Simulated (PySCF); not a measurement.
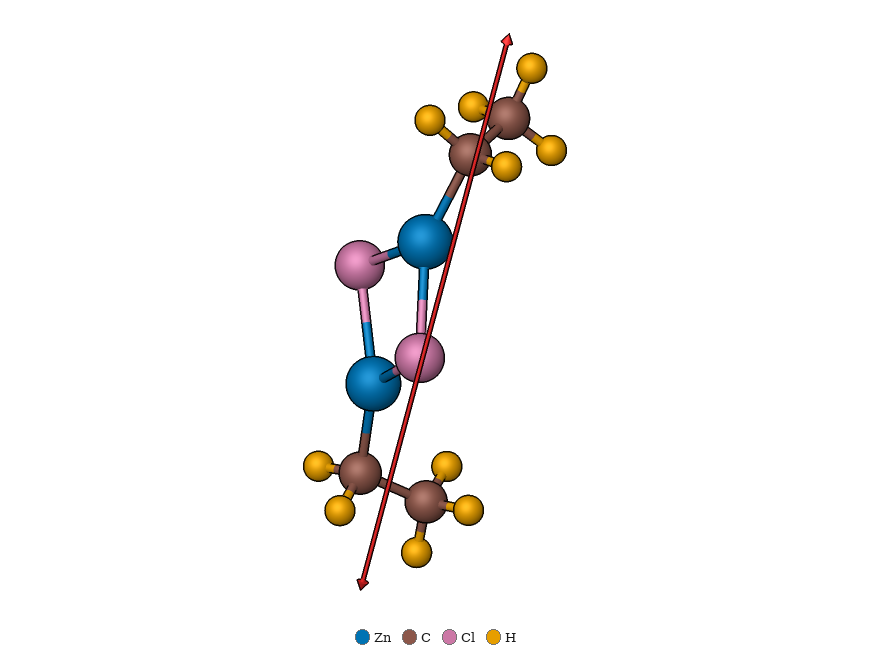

The double arrow shows the direction of the transition dipole to excited singlet state 2 (its length means nothing). Computed geometry: PBE0-D3(BJ)/def2-SVP optimisation. No frequency run is at hand to confirm it as a minimum. Properties computed with TDDFT CAM-B3LYP/def2-SVPD, vertical, gas phase, core orbitals frozen in the response (PySCF 2.14.0).

**Give its energy, strength and character.**

6.06 eV (205 nm), oscillator strength 0.17, mainly HOMO → LUMO+1 (weight 0.58); transition dipole 2.68 D.

Timing: the TDDFT CAM-B3LYP/def2-SVPD run behind this (18 atoms in its input) needed 2.1 min of wall time on 2 threads of Intel Xeon Platinum 8259CL, with a peak memory of 2 GiB. The host was shared with other jobs, which can slow a run.
